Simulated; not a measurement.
## CH6OZn: molecular dynamics (part 1 of 5)

CH6OZn, computed with RHF/def2-SVP.

It belongs to a series of runs on one base structure; here: dynamics from the highest image of the converged band. Figures and captions count atoms from 1; the log counts them from 0 in places.

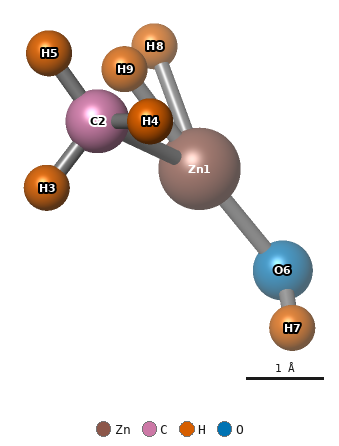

Fig. 1: The input geometry (ball-and-stick view, seen at a tilt; atoms are numbered from 1 in the order of the input). Sticks mark near contacts.

**The input**
```yaml
crystal:
  periodic: [false, false, false]
  atoms:
    - { symbol: Zn, position_ang: [-0.461274, 0.377137, 0.029413] }
    - { symbol: C, position_ang: [-0.022624, -0.04878, 2.165442] }
    - { symbol: H, position_ang: [-0.487412, -1.033317, 2.281254] }
    - { symbol: H, position_ang: [1.066291, -0.164783, 2.155857] }
    - { symbol: H, position_ang: [-0.271111, 0.522991, 3.065355] }
    - { symbol: O, position_ang: [-0.269132, -0.306666, -1.614859] }
    - { symbol: H, position_ang: [0.156604, -1.140229, -1.728296] }
    - { symbol: H, position_ang: [-1.140812, 1.850747, 0.827723] }
    - { symbol: H, position_ang: [-0.710829, 1.129899, 1.495512] }
basis:
  gaussian: { orbitals: def2-SVP }
hamiltonian:
  xc: hf
md:
  timestep: 0.5
  n_steps: 200
  ensemble: nve
  temperature: 100.0
  initial_velocities: maxwell_boltzmann
  seed: 5769
```

Launched with:
```bash
dft run input.yaml --threads 1 --pin off --max-ram 2048MiB --backend cpu --events-out ev --progress --plain --runs-dir out
```

**Output**
```
Engine: dft, aarch64-unknown-linux-gnu
Functional definition: HF
  exchange = exact_x
  correlation = 0
952 factors; integrals over basis functions are off by at most 3.4e-4 eV
mean field evaluation 1: about -51522.2660 eV, gradient 4.4e1 eV
mean field evaluation 2: about -51522.4751 eV, gradient 4.4e1 eV
mean field evaluation 4: about -51526.7140 eV, gradient 3.4e0 eV
mean field evaluation 8: about -51526.7664 eV, gradient 9.0e-2 eV
mean field -51526.76647935 eV, -1893.5737420193 hartree, gradient 3.3e-5 eV, S^2 0.000000; 0 other end points of the search recorded, 0 dependent functions left out
the calculation of the forces begins
reference -51526.76647935 eV, -1893.5737420193 hartree; 25, 25 occupied and 64, 64 virtual orbitals, 952 factors
md step     0: t =     0.00 fs  T =   100.0 K  F+E_penalty+E_count = -51526.76647935 eV  E_kin = 0.090482 eV  conserved = -51526.67599735 eV  (35 SCF iters)
these checks for a lower state are left out or cut short: starts, cluster_reference, orbital_swaps, neighbouring_geometries, increment
952 factors; integrals over basis functions are off by at most 3.4e-4 eV
mean field evaluation 16: about -51526.7640 eV, gradient 2.4e-3 eV
mean field -51526.76399131 eV, -1893.5736505857 hartree, gradient 7.8e-6 eV, S^2 0.000000; 0 other end points of the search recorded, 0 dependent functions left out
the calculation of the forces begins
reference -51526.76399131 eV, -1893.5736505857 hartree; 25, 25 occupied and 64, 64 virtual orbitals, 952 factors
md step     1: t =     0.50 fs  T =    97.3 K  F+E_penalty+E_count = -51526.76399131 eV  E_kin = 0.088058 eV  conserved = -51526.67593339 eV  (39 SCF iters)
[... from here on the SCF iterations and repeated set-up lines of each step are left out, up to the last step ...]
md step     2: t =     1.00 fs  T =    90.0 K  F+E_penalty+E_count = -51526.75720864 eV  E_kin = 0.081458 eV  conserved = -51526.67575020 eV  (39 SCF iters)
md step     3: t =     1.50 fs  T =    81.2 K  F+E_penalty+E_count = -51526.74898076 eV  E_kin = 0.073436 eV  conserved = -51526.67554489 eV  (39 SCF iters)
md step     4: t =     2.00 fs  T =    74.1 K  F+E_penalty+E_count = -51526.74247867 eV  E_kin = 0.067050 eV  conserved = -51526.67542880 eV  (39 SCF iters)
md step     5: t =     2.50 fs  T =    70.8 K  F+E_penalty+E_count = -51526.73951386 eV  E_kin = 0.064068 eV  conserved = -51526.67544559 eV  (39 SCF iters)
md step     6: t =     3.00 fs  T =    71.1 K  F+E_penalty+E_count = -51526.73987809 eV  E_kin = 0.064338 eV  conserved = -51526.67554042 eV  (39 SCF iters)
md step     7: t =     3.50 fs  T =    73.5 K  F+E_penalty+E_count = -51526.74215386 eV  E_kin = 0.066544 eV  conserved = -51526.67560992 eV  (39 SCF iters)
md step     8: t =     4.00 fs  T =    77.0 K  F+E_penalty+E_count = -51526.74527581 eV  E_kin = 0.069697 eV  conserved = -51526.67557889 eV  (39 SCF iters)
md step     9: t =     4.50 fs  T =    82.1 K  F+E_penalty+E_count = -51526.74970789 eV  E_kin = 0.074272 eV  conserved = -51526.67543596 eV  (39 SCF iters)
md step    10: t =     5.00 fs  T =    91.1 K  F+E_penalty+E_count = -51526.75766764 eV  E_kin = 0.082451 eV  conserved = -51526.67521687 eV  (39 SCF iters)
md step    11: t =     5.50 fs  T =   107.9 K  F+E_penalty+E_count = -51526.77260894 eV  E_kin = 0.097641 eV  conserved = -51526.67496814 eV  (39 SCF iters)
md step    12: t =     6.00 fs  T =   136.8 K  F+E_penalty+E_count = -51526.79850965 eV  E_kin = 0.123789 eV  conserved = -51526.67472083 eV  (39 SCF iters)
md step    13: t =     6.50 fs  T =   182.3 K  F+E_penalty+E_count = -51526.83939035 eV  E_kin = 0.164905 eV  conserved = -51526.67448510 eV  (39 SCF iters)
md step    14: t =     7.00 fs  T =   248.6 K  F+E_penalty+E_count = -51526.89918974 eV  E_kin = 0.224926 eV  conserved = -51526.67426352 eV  (39 SCF iters)
md step    15: t =     7.50 fs  T =   340.1 K  F+E_penalty+E_count = -51526.98180591 eV  E_kin = 0.307717 eV  conserved = -51526.67408922 eV  (38 SCF iters)
md step    16: t =     8.00 fs  T =   460.5 K  F+E_penalty+E_count = -51527.09072546 eV  E_kin = 0.416630 eV  conserved = -51526.67409592 eV  (38 SCF iters)
md step    17: t =     8.50 fs  T =   610.7 K  F+E_penalty+E_count = -51527.22718916 eV  E_kin = 0.552578 eV  conserved = -51526.67461091 eV  (38 SCF iters)
md step    18: t =     9.00 fs  T =   784.0 K  F+E_penalty+E_count = -51527.38559557 eV  E_kin = 0.709402 eV  conserved = -51526.67619358 eV  (61 SCF iters)
md step    19: t =     9.50 fs  T =   957.5 K  F+E_penalty+E_count = -51527.54582656 eV  E_kin = 0.866390 eV  conserved = -51526.67943635 eV  (38 SCF iters)
md step    20: t =    10.00 fs  T =  1085.0 K  F+E_penalty+E_count = -51527.66599032 eV  E_kin = 0.981754 eV  conserved = -51526.68423671 eV  (37 SCF iters)
md step    21: t =    10.50 fs  T =  1103.6 K  F+E_penalty+E_count = -51527.68695203 eV  E_kin = 0.998544 eV  conserved = -51526.68840836 eV  (38 SCF iters)
md step    22: t =    11.00 fs  T =   973.7 K  F+E_penalty+E_count = -51527.56793683 eV  E_kin = 0.880985 eV  conserved = -51526.68695149 eV  (36 SCF iters)
md step    23: t =    11.50 fs  T =   751.8 K  F+E_penalty+E_count = -51527.35680984 eV  E_kin = 0.680254 eV  conserved = -51526.67655548 eV  (36 SCF iters)
md step    24: t =    12.00 fs  T =   615.1 K  F+E_penalty+E_count = -51527.22209029 eV  E_kin = 0.556533 eV  conserved = -51526.66555745 eV  (36 SCF iters)
md step    25: t =    12.50 fs  T =   724.5 K  F+E_penalty+E_count = -51527.32381065 eV  E_kin = 0.655578 eV  conserved = -51526.66823245 eV  (39 SCF iters)
md step    26: t =    13.00 fs  T =  1041.8 K  F+E_penalty+E_count = -51527.62367557 eV  E_kin = 0.942597 eV  conserved = -51526.68107857 eV  (38 SCF iters)
md step    27: t =    13.50 fs  T =  1371.8 K  F+E_penalty+E_count = -51527.93044565 eV  E_kin = 1.241191 eV  conserved = -51526.68925497 eV  (38 SCF iters)
md step    28: t =    14.00 fs  T =  1563.2 K  F+E_penalty+E_count = -51528.10325010 eV  E_kin = 1.414448 eV  conserved = -51526.68880255 eV  (37 SCF iters)
md step    29: t =    14.50 fs  T =  1591.6 K  F+E_penalty+E_count = -51528.12457195 eV  E_kin = 1.440139 eV  conserved = -51526.68443271 eV  (37 SCF iters)
md step    30: t =    15.00 fs  T =  1507.4 K  F+E_penalty+E_count = -51528.04410654 eV  E_kin = 1.363928 eV  conserved = -51526.68017820 eV  (38 SCF iters)
md step    31: t =    15.50 fs  T =  1372.3 K  F+E_penalty+E_count = -51527.91893251 eV  E_kin = 1.241641 eV  conserved = -51526.67729171 eV  (37 SCF iters)
md step    32: t =    16.00 fs  T =  1232.4 K  F+E_penalty+E_count = -51527.79068472 eV  E_kin = 1.115106 eV  conserved = -51526.67557832 eV  (38 SCF iters)
md step    33: t =    16.50 fs  T =  1117.1 K  F+E_penalty+E_count = -51527.68537219 eV  E_kin = 1.010814 eV  conserved = -51526.67455861 eV  (38 SCF iters)
md step    34: t =    17.00 fs  T =  1044.5 K  F+E_penalty+E_count = -51527.61901981 eV  E_kin = 0.945092 eV  conserved = -51526.67392817 eV  (38 SCF iters)
md step    35: t =    17.50 fs  T =  1025.6 K  F+E_penalty+E_count = -51527.60162843 eV  E_kin = 0.928022 eV  conserved = -51526.67360655 eV  (38 SCF iters)
md step    36: t =    18.00 fs  T =  1066.1 K  F+E_penalty+E_count = -51527.63822001 eV  E_kin = 0.964591 eV  conserved = -51526.67362908 eV  (36 SCF iters)
md step    37: t =    18.50 fs  T =  1165.2 K  F+E_penalty+E_count = -51527.72833467 eV  E_kin = 1.054293 eV  conserved = -51526.67404138 eV  (37 SCF iters)
md step    38: t =    19.00 fs  T =  1315.7 K  F+E_penalty+E_count = -51527.86540036 eV  E_kin = 1.190507 eV  conserved = -51526.67489307 eV  (36 SCF iters)
md step    39: t =    19.50 fs  T =  1502.8 K  F+E_penalty+E_count = -51528.03608797 eV  E_kin = 1.359790 eV  conserved = -51526.67629794 eV  (38 SCF iters)
md step    40: t =    20.00 fs  T =  1702.5 K  F+E_penalty+E_count = -51528.21888303 eV  E_kin = 1.540441 eV  conserved = -51526.67844203 eV  (38 SCF iters)
md step    41: t =    20.50 fs  T =  1879.4 K  F+E_penalty+E_count = -51528.38196111 eV  E_kin = 1.700561 eV  conserved = -51526.68139982 eV  (38 SCF iters)
md step    42: t =    21.00 fs  T =  1988.0 K  F+E_penalty+E_count = -51528.48340373 eV  E_kin = 1.798782 eV  conserved = -51526.68462165 eV  (38 SCF iters)
md step    43: t =    21.50 fs  T =  1983.9 K  F+E_penalty+E_count = -51528.48132552 eV  E_kin = 1.795109 eV  conserved = -51526.68621609 eV  (38 SCF iters)
md step    44: t =    22.00 fs  T =  1856.2 K  F+E_penalty+E_count = -51528.36280432 eV  E_kin = 1.679565 eV  conserved = -51526.68323944 eV  (38 SCF iters)
md step    45: t =    22.50 fs  T =  1666.5 K  F+E_penalty+E_count = -51528.18313670 eV  E_kin = 1.507882 eV  conserved = -51526.67525423 eV  (38 SCF iters)
md step    46: t =    23.00 fs  T =  1541.7 K  F+E_penalty+E_count = -51528.06359087 eV  E_kin = 1.394957 eV  conserved = -51526.66863391 eV  (37 SCF iters)
md step    47: t =    23.50 fs  T =  1578.2 K  F+E_penalty+E_count = -51528.09877655 eV  E_kin = 1.428000 eV  conserved = -51526.67077675 eV  (37 SCF iters)
md step    48: t =    24.00 fs  T =  1745.9 K  F+E_penalty+E_count = -51528.25850918 eV  E_kin = 1.579696 eV  conserved = -51526.67881282 eV  (37 SCF iters)
md step    49: t =    24.50 fs  T =  1923.7 K  F+E_penalty+E_count = -51528.42501054 eV  E_kin = 1.740638 eV  conserved = -51526.68437261 eV  (38 SCF iters)
md step    50: t =    25.00 fs  T =  2014.7 K  F+E_penalty+E_count = -51528.50762306 eV  E_kin = 1.822942 eV  conserved = -51526.68468085 eV  (38 SCF iters)
md step    51: t =    25.50 fs  T =  1997.9 K  F+E_penalty+E_count = -51528.48978773 eV  E_kin = 1.807697 eV  conserved = -51526.68209113 eV  (62 SCF iters)
md step    52: t =    26.00 fs  T =  1903.8 K  F+E_penalty+E_count = -51528.40179625 eV  E_kin = 1.722633 eV  conserved = -51526.67916327 eV  (38 SCF iters)
md step    53: t =    26.50 fs  T =  1775.8 K  F+E_penalty+E_count = -51528.28375195 eV  E_kin = 1.606783 eV  conserved = -51526.67696866 eV  (38 SCF iters)
md step    54: t =    27.00 fs  T =  1649.2 K  F+E_penalty+E_count = -51528.16777888 eV  E_kin = 1.492230 eV  conserved = -51526.67554847 eV  (37 SCF iters)
md step    55: t =    27.50 fs  T =  1548.4 K  F+E_penalty+E_count = -51528.07563390 eV  E_kin = 1.400992 eV  conserved = -51526.67464185 eV  (38 SCF iters)
md step    56: t =    28.00 fs  T =  1489.4 K  F+E_penalty+E_count = -51528.02165844 eV  E_kin = 1.347606 eV  conserved = -51526.67405236 eV  (38 SCF iters)
md step    57: t =    28.50 fs  T =  1482.7 K  F+E_penalty+E_count = -51528.01532640 eV  E_kin = 1.341595 eV  conserved = -51526.67373144 eV  (39 SCF iters)
md step    58: t =    29.00 fs  T =  1534.1 K  F+E_penalty+E_count = -51528.06180297 eV  E_kin = 1.388054 eV  conserved = -51526.67374924 eV  (39 SCF iters)
md step    59: t =    29.50 fs  T =  1642.9 K  F+E_penalty+E_count = -51528.16081542 eV  E_kin = 1.486560 eV  conserved = -51526.67425495 eV  (38 SCF iters)
md step    60: t =    30.00 fs  T =  1800.4 K  F+E_penalty+E_count = -51528.30445569 eV  E_kin = 1.629021 eV  conserved = -51526.67543491 eV  (38 SCF iters)
md step    61: t =    30.50 fs  T =  1986.0 K  F+E_penalty+E_count = -51528.47449825 eV  E_kin = 1.797003 eV  conserved = -51526.67749550 eV  (38 SCF iters)
md step    62: t =    31.00 fs  T =  2165.6 K  F+E_penalty+E_count = -51528.64001224 eV  E_kin = 1.959509 eV  conserved = -51526.68050342 eV  (38 SCF iters)
md step    63: t =    31.50 fs  T =  2292.0 K  F+E_penalty+E_count = -51528.75783116 eV  E_kin = 2.073849 eV  conserved = -51526.68398262 eV  (38 SCF iters)
md step    64: t =    32.00 fs  T =  2316.2 K  F+E_penalty+E_count = -51528.78199085 eV  E_kin = 2.095768 eV  conserved = -51526.68622289 eV  (38 SCF iters)
md step    65: t =    32.50 fs  T =  2217.9 K  F+E_penalty+E_count = -51528.69103264 eV  E_kin = 2.006811 eV  conserved = -51526.68422117 eV  (38 SCF iters)
md step    66: t =    33.00 fs  T =  2048.3 K  F+E_penalty+E_count = -51528.52991103 eV  E_kin = 1.853363 eV  conserved = -51526.67654798 eV  (38 SCF iters)
md step    67: t =    33.50 fs  T =  1936.9 K  F+E_penalty+E_count = -51528.42117379 eV  E_kin = 1.752562 eV  conserved = -51526.66861176 eV  (39 SCF iters)
md step    68: t =    34.00 fs  T =  2002.2 K  F+E_penalty+E_count = -51528.48102528 eV  E_kin = 1.811654 eV  conserved = -51526.66937109 eV  (38 SCF iters)
md step    69: t =    34.50 fs  T =  2232.2 K  F+E_penalty+E_count = -51528.69783253 eV  E_kin = 2.019759 eV  conserved = -51526.67807306 eV  (38 SCF iters)
md step    70: t =    35.00 fs  T =  2494.6 K  F+E_penalty+E_count = -51528.94251158 eV  E_kin = 2.257134 eV  conserved = -51526.68537742 eV  (39 SCF iters)
md step    71: t =    35.50 fs  T =  2663.6 K  F+E_penalty+E_count = -51529.09669945 eV  E_kin = 2.410063 eV  conserved = -51526.68663598 eV  (38 SCF iters)
md step    72: t =    36.00 fs  T =  2699.6 K  F+E_penalty+E_count = -51529.12657944 eV  E_kin = 2.442686 eV  conserved = -51526.68389366 eV  (38 SCF iters)
md step    73: t =    36.50 fs  T =  2632.3 K  F+E_penalty+E_count = -51529.06209671 eV  E_kin = 2.381781 eV  conserved = -51526.68031559 eV  (38 SCF iters)
md step    74: t =    37.00 fs  T =  2513.7 K  F+E_penalty+E_count = -51528.95195320 eV  E_kin = 2.274420 eV  conserved = -51526.67753327 eV  (38 SCF iters)
md step    75: t =    37.50 fs  T =  2388.5 K  F+E_penalty+E_count = -51528.83701331 eV  E_kin = 2.161138 eV  conserved = -51526.67587557 eV  (38 SCF iters)
md step    76: t =    38.00 fs  T =  2285.4 K  F+E_penalty+E_count = -51528.74300943 eV  E_kin = 2.067910 eV  conserved = -51526.67509926 eV  (38 SCF iters)
md step    77: t =    38.50 fs  T =  2219.2 K  F+E_penalty+E_count = -51528.68283359 eV  E_kin = 2.008008 eV  conserved = -51526.67482555 eV  (39 SCF iters)
md step    78: t =    39.00 fs  T =  2195.9 K  F+E_penalty+E_count = -51528.66164862 eV  E_kin = 1.986906 eV  conserved = -51526.67474228 eV  (39 SCF iters)
md step    79: t =    39.50 fs  T =  2217.8 K  F+E_penalty+E_count = -51528.68137996 eV  E_kin = 2.006670 eV  conserved = -51526.67471030 eV  (39 SCF iters)
md step    80: t =    40.00 fs  T =  2285.5 K  F+E_penalty+E_count = -51528.74275704 eV  E_kin = 2.067944 eV  conserved = -51526.67481268 eV  (39 SCF iters)
md step    81: t =    40.50 fs  T =  2396.9 K  F+E_penalty+E_count = -51528.84408284 eV  E_kin = 2.168751 eV  conserved = -51526.67533141 eV  (38 SCF iters)
md step    82: t =    41.00 fs  T =  2542.5 K  F+E_penalty+E_count = -51528.97714562 eV  E_kin = 2.300523 eV  conserved = -51526.67662283 eV  (38 SCF iters)
md step    83: t =    41.50 fs  T =  2700.4 K  F+E_penalty+E_count = -51529.12225111 eV  E_kin = 2.443349 eV  conserved = -51526.67890208 eV  (38 SCF iters)
md step    84: t =    42.00 fs  T =  2833.6 K  F+E_penalty+E_count = -51529.24584295 eV  E_kin = 2.563933 eV  conserved = -51526.68190962 eV  (38 SCF iters)
md step    85: t =    42.50 fs  T =  2897.0 K  F+E_penalty+E_count = -51529.30574467 eV  E_kin = 2.621248 eV  conserved = -51526.68449626 eV  (38 SCF iters)
md step    86: t =    43.00 fs  T =  2857.5 K  F+E_penalty+E_count = -51529.26989844 eV  E_kin = 2.585491 eV  conserved = -51526.68440750 eV  (38 SCF iters)
md step    87: t =    43.50 fs  T =  2728.9 K  F+E_penalty+E_count = -51529.14890350 eV  E_kin = 2.469132 eV  conserved = -51526.67977111 eV  (38 SCF iters)
md step    88: t =    44.00 fs  T =  2592.1 K  F+E_penalty+E_count = -51529.01813347 eV  E_kin = 2.345364 eV  conserved = -51526.67276972 eV  (39 SCF iters)
md step    89: t =    44.50 fs  T =  2553.8 K  F+E_penalty+E_count = -51528.98082690 eV  E_kin = 2.310769 eV  conserved = -51526.67005839 eV  (39 SCF iters)
md step    90: t =    45.00 fs  T =  2653.6 K  F+E_penalty+E_count = -51529.07564633 eV  E_kin = 2.401057 eV  conserved = -51526.67458927 eV  (38 SCF iters)
md step    91: t =    45.50 fs  T =  2825.2 K  F+E_penalty+E_count = -51529.23741607 eV  E_kin = 2.556287 eV  conserved = -51526.68112890 eV  (38 SCF iters)
md step    92: t =    46.00 fs  T =  2964.9 K  F+E_penalty+E_count = -51529.36682917 eV  E_kin = 2.682689 eV  conserved = -51526.68414047 eV  (38 SCF iters)
md step    93: t =    46.50 fs  T =  3013.8 K  F+E_penalty+E_count = -51529.41021190 eV  E_kin = 2.726928 eV  conserved = -51526.68328382 eV  (38 SCF iters)
md step    94: t =    47.00 fs  T =  2973.2 K  F+E_penalty+E_count = -51529.37105457 eV  E_kin = 2.690249 eV  conserved = -51526.68080534 eV  (38 SCF iters)
md step    95: t =    47.50 fs  T =  2876.1 K  F+E_penalty+E_count = -51529.28079135 eV  E_kin = 2.602341 eV  conserved = -51526.67844998 eV  (38 SCF iters)
md step    96: t =    48.00 fs  T =  2758.3 K  F+E_penalty+E_count = -51529.17262628 eV  E_kin = 2.495792 eV  conserved = -51526.67683441 eV  (38 SCF iters)
md step    97: t =    48.50 fs  T =  2646.6 K  F+E_penalty+E_count = -51529.07060740 eV  E_kin = 2.394669 eV  conserved = -51526.67593798 eV  (38 SCF iters)
md step    98: t =    49.00 fs  T =  2556.6 K  F+E_penalty+E_count = -51528.98877351 eV  E_kin = 2.313267 eV  conserved = -51526.67550619 eV  (38 SCF iters)
md step    99: t =    49.50 fs  T =  2496.6 K  F+E_penalty+E_count = -51528.93427770 eV  E_kin = 2.258979 eV  conserved = -51526.67529835 eV  (38 SCF iters)
md step   100: t =    50.00 fs  T =  2470.8 K  F+E_penalty+E_count = -51528.91083216 eV  E_kin = 2.235668 eV  conserved = -51526.67516462 eV  (38 SCF iters)
md step   101: t =    50.50 fs  T =  2481.9 K  F+E_penalty+E_count = -51528.92079971 eV  E_kin = 2.245686 eV  conserved = -51526.67511329 eV  (39 SCF iters)
md step   102: t =    51.00 fs  T =  2530.6 K  F+E_penalty+E_count = -51528.96501882 eV  E_kin = 2.289710 eV  conserved = -51526.67530917 eV  (40 SCF iters)
md step   103: t =    51.50 fs  T =  2613.1 K  F+E_penalty+E_count = -51529.04036155 eV  E_kin = 2.364341 eV  conserved = -51526.67602024 eV  (38 SCF iters)
md step   104: t =    52.00 fs  T =  2717.0 K  F+E_penalty+E_count = -51529.13588477 eV  E_kin = 2.458376 eV  conserved = -51526.67750886 eV  (39 SCF iters)
md step   105: t =    52.50 fs  T =  2817.7 K  F+E_penalty+E_count = -51529.22938077 eV  E_kin = 2.549549 eV  conserved = -51526.67983136 eV  (38 SCF iters)
md step   106: t =    53.00 fs  T =  2879.1 K  F+E_penalty+E_count = -51529.28757272 eV  E_kin = 2.605099 eV  conserved = -51526.68247345 eV  (38 SCF iters)
md step   107: t =    53.50 fs  T =  2864.0 K  F+E_penalty+E_count = -51529.27530563 eV  E_kin = 2.591369 eV  conserved = -51526.68393632 eV  (38 SCF iters)
md step   108: t =    54.00 fs  T =  2759.2 K  F+E_penalty+E_count = -51529.17860979 eV  E_kin = 2.496537 eV  conserved = -51526.68207253 eV  (38 SCF iters)
md step   109: t =    54.50 fs  T =  2605.4 K  F+E_penalty+E_count = -51529.03388669 eV  E_kin = 2.357411 eV  conserved = -51526.67647590 eV  (38 SCF iters)
md step   110: t =    55.00 fs  T =  2494.1 K  F+E_penalty+E_count = -51528.92804307 eV  E_kin = 2.256734 eV  conserved = -51526.67130869 eV  (39 SCF iters)
md step   111: t =    55.50 fs  T =  2502.4 K  F+E_penalty+E_count = -51528.93631657 eV  E_kin = 2.264258 eV  conserved = -51526.67205857 eV  (37 SCF iters)
md step   112: t =    56.00 fs  T =  2619.0 K  F+E_penalty+E_count = -51529.04761617 eV  E_kin = 2.369763 eV  conserved = -51526.67785367 eV  (37 SCF iters)
md step   113: t =    56.50 fs  T =  2755.7 K  F+E_penalty+E_count = -51529.17621401 eV  E_kin = 2.493397 eV  conserved = -51526.68281720 eV  (38 SCF iters)
md step   114: t =    57.00 fs  T =  2828.1 K  F+E_penalty+E_count = -51529.24280672 eV  E_kin = 2.558954 eV  conserved = -51526.68385276 eV  (38 SCF iters)
```

Timing: the run behind this (9 atoms in its input) took 5.4 min of wall time on one thread of Arm Neoverse V2, with a peak memory of 0.16 GiB. The host was shared, and the program was a development build.
